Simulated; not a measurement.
# Geometry relaxation of COS

- system: COS
- method: MP2/6-31G, RHF

The geometry comes from this level: PBE0-D4/def2-TZVP.

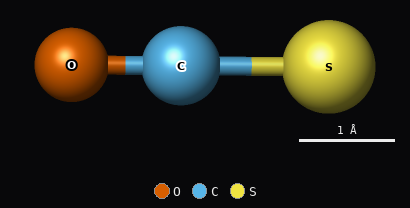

The input geometry (ball-and-stick view, seen on its broad side). Bond lengths as drawn: C–O 1.15 Å and C–S 1.56 Å.

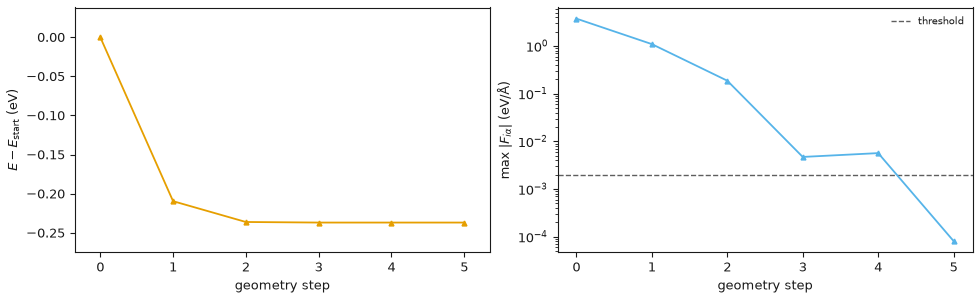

Progress of the relaxation, step by step (the first geometry is step 0 here and step 1 in the log).

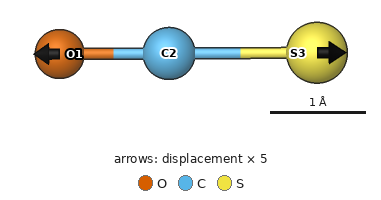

The starting structure with the displacements as black arrows, magnified 5 times (ball-and-stick view, seen on its broad side). The two geometries are laid on each other by the best rigid fit. The energy falls by 0.237 eV in 5 geometry steps. Largest force component: 3.7 eV/Å at the start, under 0.0001 eV/Å at the end. S3 moves most after the best rigid fit: 0.063 Å. By element the largest moves are S 0.063 Å, O 0.057 Å, C 0.006 Å. Distances before and after: C2–S3 1.558 → 1.627 Å, O1–C2 1.152 → 1.203 Å. (Atoms are counted from 1 in the order of the input.)

The input that produced these results follows, with the program's output.

The input:
```yaml
crystal:
  periodic: [false, false, false]
  atoms:
    - symbol: O
      position_ang: [0.921990, 0.684410, 0.582150]
    - symbol: C
      position_ang: [0.096740, 0.071800, 0.061080]
    - symbol: S
      position_ang: [-1.018720, -0.756210, -0.643230]
basis:
  gaussian: {orbitals: 6-31G}
relax: {f_tol: 0.002}
correlation: {method: mp2, frozen_orbitals: {C: 1, O: 1, S: 5}}
```

Launch command:
```bash
dft run in.yaml --threads 1 --pin off --max-ram 3480MiB --events-out events.jsonl --progress --plain --runs-dir runs
```

The program's output:
```
The last accepted step is kept in runs//last_step.txt (removed where the run ends without a failure and the disk answers)
Functional definition: HF
  name "HF"
  exchange = exact_x
  correlation = 0
these checks for a lower state are left out or cut short: cluster_reference
379 factors; integrals over basis functions are off by at most 4.9e-5 eV
mean field evaluation 1: about -13879.7735 eV, gradient 3.1e1 eV
mean field evaluation 2: about -13879.7861 eV, gradient 3.1e1 eV
mean field evaluation 4: about -13881.9647 eV, gradient 2.7e0 eV
mean field evaluation 8: about -13881.9910 eV, gradient 3.1e-4 eV
mean field -13881.99104155 eV, -510.1537612256 hartree, gradient 4.4e-6 eV, S^2 0.000000; 0 other end points of the search recorded, 0 dependent functions left out
7 core orbitals not correlated: weight in the atoms' cores, before any rotation towards them, 1.000 or more for the frozen orbitals, at most 0.000 for the correlated occupied ones
reference -13881.99104155 eV, -510.1537612256 hartree; 8, 8 occupied and 16, 16 virtual orbitals, 379 factors
second order -7.68057513 eV of doubles, -0.00000000 eV of singles
the calculation of the forces begins
relax step   1: F+E_penalty+E_count = -13889.67161668 eV  Δ(F+E_penalty+E_count) = +0.000e0 eV  max|allowed force component| = 3.737e0 eV/Å  Δτ_max = 0.0000 Å  (44 SCF iters, accepted)
these checks for a lower state are left out or cut short: starts, cluster_reference, orbital_swaps, neighbouring_geometries, increment
379 factors; integrals over basis functions are off by at most 4.9e-5 eV
mean field evaluation 16: about -13881.9144 eV, gradient 6.0e-2 eV
mean field -13881.93064781 eV, -510.1515417964 hartree, gradient 2.6e-6 eV, S^2 0.000000; 0 other end points of the search recorded, 0 dependent functions left out
7 core orbitals not correlated: weight in the atoms' cores, before any rotation towards them, 1.000 or more for the frozen orbitals, at most 0.000 for the correlated occupied ones
reference -13881.93064781 eV, -510.1515417964 hartree; 8, 8 occupied and 16, 16 virtual orbitals, 379 factors
second order -7.95053686 eV of doubles, -0.00000000 eV of singles
the calculation of the forces begins
relax step   2: F+E_penalty+E_count = -13889.88118467 eV  Δ(F+E_penalty+E_count) = -2.096e-1 eV  max|allowed force component| = 1.092e0 eV/Å  Δτ_max = 0.0411 Å  (42 SCF iters, accepted)
these checks for a lower state are left out or cut short: starts, cluster_reference, orbital_swaps, neighbouring_geometries, increment
379 factors; integrals over basis functions are off by at most 4.9e-5 eV
mean field evaluation 32: about -13881.9040 eV, gradient 3.0e-6 eV
mean field -13881.90402842 eV, -510.1505635520 hartree, gradient 3.0e-6 eV, S^2 0.000000; 0 other end points of the search recorded, 0 dependent functions left out
7 core orbitals not correlated: weight in the atoms' cores, before any rotation towards them, 1.000 or more for the frozen orbitals, at most 0.000 for the correlated occupied ones
reference -13881.90402842 eV, -510.1505635520 hartree; 8, 8 occupied and 16, 16 virtual orbitals, 379 factors
second order -8.00375322 eV of doubles, -0.00000000 eV of singles
the calculation of the forces begins
relax step   3: F+E_penalty+E_count = -13889.90778165 eV  Δ(F+E_penalty+E_count) = -2.660e-2 eV  max|allowed force component| = 1.867e-1 eV/Å  Δτ_max = 0.0211 Å  (42 SCF iters, accepted)
these checks for a lower state are left out or cut short: starts, cluster_reference, orbital_swaps, neighbouring_geometries, increment
379 factors; integrals over basis functions are off by at most 4.9e-5 eV
mean field -13881.90371460 eV, -510.1505520193 hartree, gradient 2.9e-6 eV, S^2 0.000000; 0 other end points of the search recorded, 0 dependent functions left out
7 core orbitals not correlated: weight in the atoms' cores, before any rotation towards them, 1.000 or more for the frozen orbitals, at most 0.000 for the correlated occupied ones
reference -13881.90371460 eV, -510.1505520193 hartree; 8, 8 occupied and 16, 16 virtual orbitals, 379 factors
second order -8.00479501 eV of doubles, -0.00000000 eV of singles
the calculation of the forces begins
relax step   4: F+E_penalty+E_count = -13889.90850961 eV  Δ(F+E_penalty+E_count) = -7.280e-4 eV  max|allowed force component| = 4.708e-3 eV/Å  Δτ_max = 0.0038 Å  (42 SCF iters, accepted)
these checks for a lower state are left out or cut short: starts, cluster_reference, orbital_swaps, neighbouring_geometries, increment
379 factors; integrals over basis functions are off by at most 4.9e-5 eV
mean field -13881.90420256 eV, -510.1505699513 hartree, gradient 1.1e-6 eV, S^2 0.000000; 0 other end points of the search recorded, 0 dependent functions left out
7 core orbitals not correlated: weight in the atoms' cores, before any rotation towards them, 1.000 or more for the frozen orbitals, at most 0.000 for the correlated occupied ones
reference -13881.90420256 eV, -510.1505699513 hartree; 8, 8 occupied and 16, 16 virtual orbitals, 379 factors
second order -8.00430712 eV of doubles, -0.00000000 eV of singles
the calculation of the forces begins
relax step   5: F+E_penalty+E_count = -13889.90850968 eV  Δ(F+E_penalty+E_count) = -6.717e-8 eV  max|allowed force component| = 5.663e-3 eV/Å  Δτ_max = 0.0001 Å  (30 SCF iters, accepted)
these checks for a lower state are left out or cut short: starts, cluster_reference, orbital_swaps, neighbouring_geometries, increment
379 factors; integrals over basis functions are off by at most 4.9e-5 eV
mean field -13881.90382711 eV, -510.1505561538 hartree, gradient 6.2e-6 eV, S^2 0.000000; 0 other end points of the search recorded, 0 dependent functions left out
7 core orbitals not correlated: weight in the atoms' cores, before any rotation towards them, 1.000 or more for the frozen orbitals, at most 0.000 for the correlated occupied ones
reference -13881.90382711 eV, -510.1505561538 hartree; 8, 8 occupied and 16, 16 virtual orbitals, 379 factors
second order -8.00468289 eV of doubles, -0.00000000 eV of singles
the calculation of the forces begins
relax step   6: F+E_penalty+E_count = -13889.90851000 eV  Δ(F+E_penalty+E_count) = -3.179e-7 eV  max|allowed force component| = 8.055e-5 eV/Å  Δτ_max = 0.0000 Å  (26 SCF iters, accepted)
these checks for a lower state are left out or cut short: cluster_reference
379 factors; integrals over basis functions are off by at most 4.9e-5 eV
mean field evaluation 64: about -13879.3562 eV, gradient 3.3e1 eV
mean field -13881.90382711 eV, -510.1505561538 hartree, gradient 6.2e-6 eV, S^2 0.000000; 1 other end points of the search recorded, 0 dependent functions left out
7 core orbitals not correlated: weight in the atoms' cores, before any rotation towards them, 1.000 or more for the frozen orbitals, at most 0.000 for the correlated occupied ones
reference -13881.90382711 eV, -510.1505561538 hartree; 8, 8 occupied and 16, 16 virtual orbitals, 379 factors
second order -8.00468289 eV of doubles, -0.00000000 eV of singles
the calculation of the forces begins
Total energy: -13889.90851000 eV, -510.4447228242 hartree
Atom 0 at     0.962486     0.714467     0.607719 Å, force     0.000081     0.000049     0.000050 eV/Å
Atom 1 at     0.101252     0.075156     0.063929 Å, force    -0.000036    -0.000007    -0.000022 eV/Å
Atom 2 at    -1.063728    -0.789623    -0.671648 Å, force    -0.000045    -0.000042    -0.000029 eV/Å
Dipole moment:    -0.036384    -0.027009    -0.022973 e Å
Checks for a lower state left out: cluster_reference
```

Trajectory as extended XYZ (Å, eV, eV/Å), 6 frames, from step=1 to step=6:
```
3
Properties=species:S:1:pos:R:3:forces:R:3 step=1 energy=-13889.67162
O     0.9220    0.6844    0.5821    3.7371   2.7741   2.3596
C     0.0967    0.0718    0.0611   -1.2545  -0.9312  -0.7921
S    -1.0187   -0.7562   -0.6432   -2.4827  -1.8429  -1.5676
3
Properties=species:S:1:pos:R:3:forces:R:3 step=2 energy=-13889.88119
O     0.9514    0.7063    0.6007    0.4323   0.3208   0.2729
C     0.0944    0.0701    0.0596    0.6596   0.4897   0.4165
S    -1.0458   -0.7763   -0.6603   -1.0919  -0.8106  -0.6894
3
Properties=species:S:1:pos:R:3:forces:R:3 step=3 energy=-13889.90778
O     0.9613    0.7136    0.6069   -0.0131  -0.0098  -0.0083
C     0.0997    0.0740    0.0630    0.1867   0.1386   0.1179
S    -1.0610   -0.7876   -0.6699   -0.1735  -0.1288  -0.1096
3
Properties=species:S:1:pos:R:3:forces:R:3 step=4 energy=-13889.90851
O     0.9625    0.7145    0.6077   -0.0015  -0.0012  -0.0010
C     0.1012    0.0751    0.0639    0.0047   0.0035   0.0030
S    -1.0637   -0.7896   -0.6716   -0.0032  -0.0024  -0.0020
3
Properties=species:S:1:pos:R:3:forces:R:3 step=5 energy=-13889.90851
O     0.9625    0.7145    0.6077    0.0043   0.0032   0.0027
C     0.1013    0.0752    0.0639   -0.0057  -0.0042  -0.0036
S    -1.0637   -0.7896   -0.6717    0.0013   0.0010   0.0008
3
Properties=species:S:1:pos:R:3:forces:R:3 step=6 energy=-13889.90851
O     0.9625    0.7145    0.6077    0.0001   0.0000   0.0001
C     0.1013    0.0752    0.0639    0.0000   0.0000   0.0000
S    -1.0637   -0.7896   -0.6716    0.0000   0.0000   0.0000
```

Key numbers:

| quantity | value |
| --- | --- |
| outcome | converged |
| total energy | −510.444723 hartree |
| SCF energy | −510.150556 hartree |
| MP2 energy | −510.444723 hartree |
| correlation energy | −0.294167 hartree |
| basis functions | 31 |
| largest force | 0.000 eV/Å |
| SCF solution under orbital rotations | stable |
| hardware | 1 thread of Arm Neoverse V1, 24 GiB of memory available, shared host |
| wall time | 3 s |
| peak memory | 0.091 GiB |
